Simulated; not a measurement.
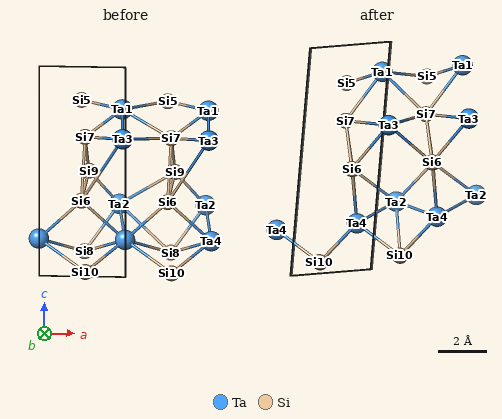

The structure of solid Ta2Si3 (a generated structure, set up in P1) (coarse preliminary run) before (left) and after (right) a relaxation, at one scale.

The picture is a ball-and-stick view of the cell of the calculation, repeated 2 × 1 × 1 with one cell outlined, seen along the b axis.

Method: DFT PBE, scalar-relativistic, plane waves, PAW.

The input:
```yaml
crystal:
  lattice:
    - [0.0040257995, 0.0507732407, -3.6473799833]
    - [2.568304298, -4.4938242625, 0.0584229635]
    - [-7.6571613853, -4.466254916, 0.0696341293]
  atoms:
    - { symbol: Ta, position: [0.9616223818, 0.481922682, 0.7996773824] }
    - { symbol: Ta, position: [-0.0705572628, 0.9776960639, 0.3490725242] }
    - { symbol: Ta, position: [-0.0339179508, 0.0357481077, 0.6573632937] }
    - { symbol: Ta, position: [-0.0047169339, 0.5248966021, 0.177795883] }
    - { symbol: Si, position: [0.4914189348, 0.894207206, 0.8422128342] }
    - { symbol: Si, position: [0.4895641642, 0.3385007821, 0.3611556341] }
    - { symbol: Si, position: [0.5313861751, 0.3424068586, 0.6658027806] }
    - { symbol: Si, position: [0.5255462702, 0.8767842325, 0.1205112447] }
    - { symbol: Si, position: [0.5758280398, 0.7773232292, 0.5050100922] }
    - { symbol: Si, position: [0.5338261817, 0.2505142359, 1.0213983309] }
basis:
  ecutwfc: 420
kpoints:
  mp_grid: { grid: [6, 4, 4] }
hamiltonian:
  xc: pbe
scf:
  occupations: { method: gaussian, width: 0.2 }
  lower_state_search: "off"
output:
  forces: true
  stress: true
  eigenvalues: true
relax:
  adjacent_minimum: "off"
  f_tol: 0.025
  max_steps: 60
  cell: { stress_tol: 0.25 }
```

Run as
```bash
dft run input.yaml --threads 1 --pin off --max-ram 2560MiB --backend cpu --events-out ev --progress --plain --runs-dir out
```

What changed between the two?

The run was cut off at its time limit before the relaxation converged, so the last structure is only a point on the way. The atom that moves furthest relative to the cell is Si6 (1.18 Å along [2 −1 1]). By element the largest moves are Si 1.18 Å, Ta 1.08 Å. Cell: a 3.648 → 3.403 Å (−6.7 %), b 5.176 → 4.957 Å (−4.2 %), c 8.865 → 9.661 Å (+9.0 %), α 89.5° → 89.6°, β 90.9° → 80.4°, γ 91.3° → 89.8°. Volume −4.0 %. Some distances before and after: Ta2–Ta4 5.005 → 3.116 Å, Ta2–Si8 2.537 → 4.291 Å, Ta2–Ta4 (another image) 4.856 → 3.105 Å, Ta4–Si6 2.604 → 4.279 Å. New bonds form: Ta1–Si8 (3.90 → 2.72 Å), Ta1–Si8 (4.03 → 2.74 Å), Ta2–Si10 (3.91 → 2.60 Å), Ta2–Ta4 (4.86 → 3.11 Å). Bonds break: Ta2–Si8 (2.54 → 4.29 Å), Ta4–Si6 (2.60 → 4.28 Å). Bond angles that change, for instance: Ta2–Si6–Ta4 137.2° → 73.4°, Ta2–Si6–Si7 91.6° → 140.8°, Ta2–Si8–Ta4 119.2° → 73.1°. The space group stays P1 (No. 1). After 13 geometry steps the energy has fallen by 9.176 eV per cell of the calculation. Largest force component: 8.9 eV/Å at the start, 0.15 eV/Å at the end. The pressure goes from 19.16 to −0.07 GPa.

The PBE cell relaxation behind this (10 atoms in its input) was stopped at its time limit after 9.7 min of wall time on one thread of Arm Neoverse V2, with a peak memory of 0.58 GiB. The host was shared, and the program was a development build.
